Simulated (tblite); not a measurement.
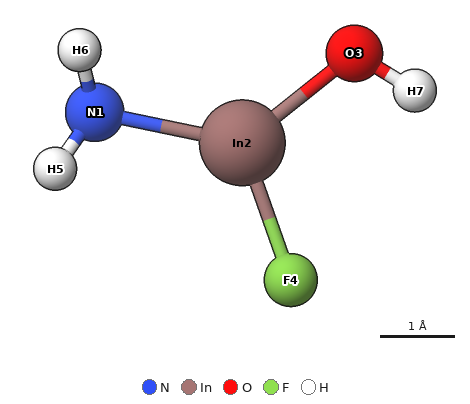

Fig. 1: The structure as given in the input (ball-and-stick view, seen on its broad side; atoms are numbered from 1 in the order of the input). Sticks mark near contacts. Bond lengths as drawn: F–In 1.97 Å, H–N 1.02 Å, H–O 0.96 Å, In–N 2.05 Å and In–O 1.94 Å.

## Run report: InNH₃OF, md calculation

The run: md calculation of InNH₃OF. Method and program: GFN1-xTB, R-SCC (tblite 0.8.0).

The run did not end well. The geometry comes from this level: GFN2-xTB.

**Input (xtb_job.py)**
```python
"""GFN1-xTB molecular dynamics with ASE"""
import json
import numpy as np
from ase.io import read
from tblite.ase import TBLite
from ase.units import Debye
from ase import units
from ase.md.velocitydistribution import MaxwellBoltzmannDistribution, Stationary, ZeroRotation
from ase.md.verlet import VelocityVerlet

molecule = read("geom.xyz")
start = molecule.get_positions()

molecule.calc = TBLite(method="GFN1-xTB", verbosity=0)
MaxwellBoltzmannDistribution(molecule, temperature_K=300, rng=np.random.default_rng(160))
Stationary(molecule)
ZeroRotation(molecule)
dyn = VelocityVerlet(molecule, timestep=3.0 * units.fs, trajectory="md.traj", logfile="-", loginterval=1)
dyn.run(20)
print(f"Potential energy: {molecule.get_potential_energy():.6f} eV")
print(f"Dipole: {np.linalg.norm(molecule.get_dipole_moment()) / Debye:.4f} D")
print("Charges:", np.round(molecule.get_charges(), 4))
print("Final positions (angstrom):")
for a in molecule:
    print(f"{a.symbol:<2} {a.x:12.6f} {a.y:12.6f} {a.z:12.6f}")
json.dump(dict(energy=molecule.get_potential_energy(), forces=molecule.get_forces().tolist(), dipole=molecule.get_dipole_moment().tolist(), charges=molecule.get_charges().tolist(),
               symbols=molecule.get_chemical_symbols(), start=start.tolist(), final=molecule.positions.tolist()), open("results.json", "w"))
```

**File geom.xyz**
```
7

N     -0.815120     1.436600    -0.454680
In     0.124750    -0.345740    -0.092870
O      1.781110    -0.699520     0.847800
F     -0.559810    -2.030830    -0.845450
H     -1.803170     1.257840    -0.611740
H     -0.732320     2.011380     0.379130
H      2.004560    -1.629740     0.777830
```

Hardware: 1 thread of Intel Xeon @ 2.50GHz (Skylake/Cascade Lake), 189 GiB of memory available, shared host.

Command:
```bash
python xtb_job.py
```

**What the program printed**
```
Time[ps]      Etot[eV]     Epot[eV]     Ekin[eV]    T[K]
0.0000        -439.9845    -440.2605       0.2760   305.0
0.0030        -439.5414    -439.8271       0.2857   315.8
0.0060        -438.7875    -439.0030       0.2155   238.2
0.0090        -439.1338    -439.9015       0.7677   848.5
0.0120        -342.6942    -429.3372      86.6430  95757.2
tblite.exceptions.TBLiteRuntimeError: SCF not converged in 250 cycles

The above exception was the direct cause of the following exception:

ase.calculators.calculator.CalculationFailed: SCF not converged in 250 cycles
```

**What the run reported**

```tsv
quantity	value
outcome	not converged
wall time	2.1 s
peak memory	0.11 GiB
```

**What went wrong**

Settings chosen away from the usual ones: time_step. The run did not converge. Its last values are not results.
